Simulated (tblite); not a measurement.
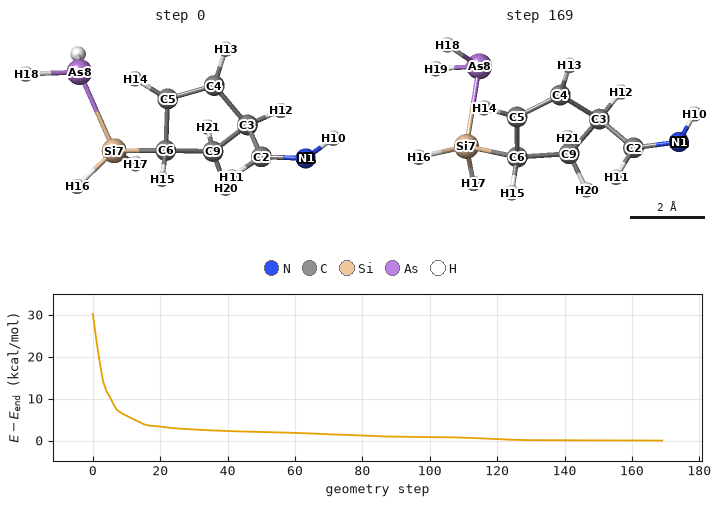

First and last geometry of a relaxation of C$_{6}$H$_{12}$AsNSi, with the history of the run. Style: ball-and-stick. Shown at a tilt.

These are results of tblite 0.8.0, GFN2-xTB geometry optimisation, gas phase, not measurements. 

> What do the curves and the structures tell?

It converged. After 169 geometry steps the energy has fallen by 30.2 kcal/mol. The atom that moves furthest after the best rigid fit is H18 (1.87 Å). Largest moves by element: H 1.87 Å, As 1.38 Å, N 0.73 Å, C 0.70 Å, Si 0.26 Å. Among the contacts that change: As8–H18 1.551 → 1.497 Å, C3–C9 1.499 → 1.545 Å, C6–Si7 1.882 → 1.918 Å, C4–H13 1.107 → 1.077 Å. Among the angles between lasting bonds that change: H18–As8–H19 108.2° → 89.6°, Si7–As8–H18 110.4° → 92.5°, Si7–As8–H19 107.5° → 92.5°. Among other motions, torsion angles change about C6–Si7 by about 45°, Si7–As8 by about 40°, C3–C9 by about 30°. The run took 2.9 s on 1 thread of Arm Neoverse N1, on a shared host.

```json
{"step": "0", "E − E(0), kcal/mol": "0.00"}
{"step": "1", "E − E(0), kcal/mol": "-6.07"}
{"step": "2", "E − E(0), kcal/mol": "-11.29"}
{"step": "3", "E − E(0), kcal/mol": "-15.98"}
{"step": "4", "E − E(0), kcal/mol": "-18.36"}
{"step": "5", "E − E(0), kcal/mol": "-19.69"}
{"step": "6", "E − E(0), kcal/mol": "-21.34"}
{"step": "7", "E − E(0), kcal/mol": "-22.74"}
{"step": "8", "E − E(0), kcal/mol": "-23.33"}
{"step": "9", "E − E(0), kcal/mol": "-23.87"}
{"step": "10", "E − E(0), kcal/mol": "-24.25"}
{"step": "18", "E − E(0), kcal/mol": "-26.69"}
{"step": "27", "E − E(0), kcal/mol": "-27.40"}
{"step": "35", "E − E(0), kcal/mol": "-27.75"}
{"step": "43", "E − E(0), kcal/mol": "-27.98"}
{"step": "52", "E − E(0), kcal/mol": "-28.17"}
{"step": "60", "E − E(0), kcal/mol": "-28.36"}
{"step": "69", "E − E(0), kcal/mol": "-28.65"}
{"step": "77", "E − E(0), kcal/mol": "-28.88"}
{"step": "85", "E − E(0), kcal/mol": "-29.16"}
{"step": "94", "E − E(0), kcal/mol": "-29.28"}
{"step": "102", "E − E(0), kcal/mol": "-29.35"}
{"step": "110", "E − E(0), kcal/mol": "-29.47"}
{"step": "119", "E − E(0), kcal/mol": "-29.79"}
{"step": "127", "E − E(0), kcal/mol": "-30.05"}
{"step": "136", "E − E(0), kcal/mol": "-30.10"}
{"step": "144", "E − E(0), kcal/mol": "-30.12"}
{"step": "152", "E − E(0), kcal/mol": "-30.13"}
{"step": "161", "E − E(0), kcal/mol": "-30.17"}
{"step": "169", "E − E(0), kcal/mol": "-30.18"}
```
